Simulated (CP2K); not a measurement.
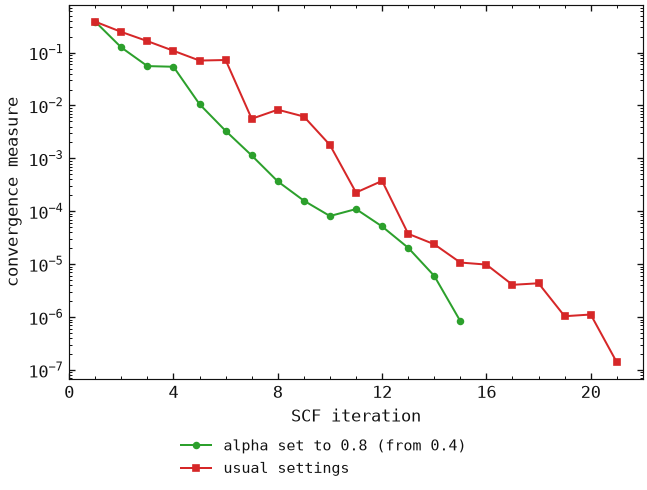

Two SCF runs that differ in one setting.
- system: C2H3O2 (SMILES [CH2]OC=O), multiplicity 2
- method: CP2K, UHF MNDO

How did each SCF end?

Answer. “alpha set to 0.8 (from 0.4)” converged in 15 iterations. “usual settings” converged in 21 iterations. CP2K mixes the density linearly, with weight alpha, until the error falls below EPS_DIIS, and only then turns to DIIS. That happens at step 6 with the usual settings and at step 4 in the changed run. Both end at the same energy within 1 meV.

Of two timed runs behind this (inputs of 7 atoms), the shorter needed 0.22 s of wall time and the longer 0.24 s, on one thread of Arm Neoverse V2. The hosts were shared with other jobs, which can slow a run.
